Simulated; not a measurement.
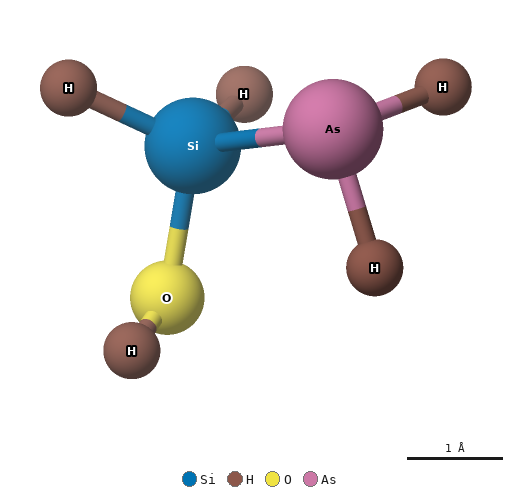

SiAsH$_{5}$O, before the relaxation. Style: ball-and-stick. Shown at a tilt.

It is one of the separated products of a reaction.

Computed with RKS PBE0-D4/def2-TZVP.

The input:
```yaml
crystal:
  periodic: [false, false, false]
  atoms:
    - {symbol: Si, position_ang: [-0.788699, -0.530554, -0.290988]}
    - {symbol: H, position_ang: [0.041235, -1.762879, -0.377010]}
    - {symbol: H, position_ang: [-1.291365, -0.281959, 1.077260]}
    - {symbol: O, position_ang: [-2.187217, -0.796199, -1.149752]}
    - {symbol: As, position_ang: [0.427036, 1.282557, -1.230974]}
    - {symbol: H, position_ang: [-2.101292, -0.996279, -2.082257]}
    - {symbol: H, position_ang: [0.045358, 2.217644, -0.093855]}
    - {symbol: H, position_ang: [-0.740661, 1.764619, -2.085262]}
basis:
  gaussian: {orbitals: def2-TZVP}
hamiltonian: {xc: pbe0, dispersion: d4}
relax: {f_tol: 0.005, max_steps: 200}
```

Run as
```bash
dft run in.yaml --threads 8 --pin off --events-out ev --progress --plain --max-ram 19148MiB
```

**What does the optimiser find from here?**

The atom that moves furthest after the best rigid fit is H8 (1.05 Å). By element the largest moves are H 1.05 Å, As 0.49 Å, O 0.27 Å, Si 0.04 Å. Near-neighbour distances that change, for instance: Si1–O4 1.662 → 1.648 Å, Si1–As5 2.377 → 2.363 Å. Among the angles between lasting bonds that change: H3–Si1–As5 114.3° → 108.8°, O4–Si1–As5 110.4° → 115.4°, H2–Si1–O4 107.9° → 111.5°. Among other motions, groups turn about Si1–As5 by about 65°. Over 18 accepted moves (23 points after the start) the energy falls by 0.132 eV. Largest force component: 0.74 eV/Å at the start, 0.0037 eV/Å at the end. The line search rejected the trial steps at points 1, 3, 12, 17, 22 of the run, counted from 0. The forces were under the threshold at step 21 (counted from 0), but the run went on from there. Cost: 26 s on 8 threads of Arm Neoverse V2, with other jobs on the host.

Final geometry:

```xyz
8

Si   -0.7751   -0.5586   -0.2720
H     0.1043   -1.6746   -0.7199
H    -0.9769   -0.6435    1.1933
O    -2.2818   -0.6751   -0.9300
As    0.3939    1.4348   -0.7653
H    -2.3647   -0.5224   -1.8723
H    -0.8604    2.2821   -0.6052
H     0.1651    1.2544   -2.2614
```

After the run, drawn alike:

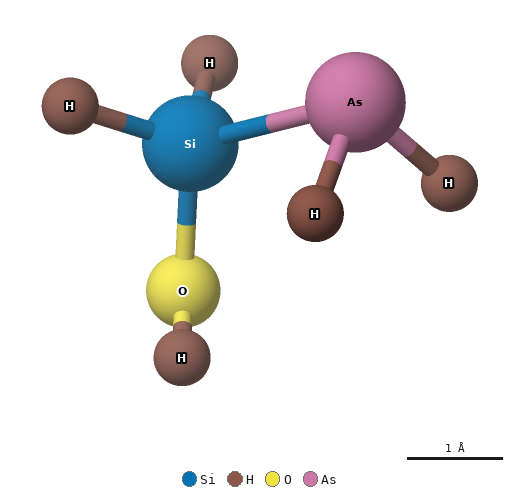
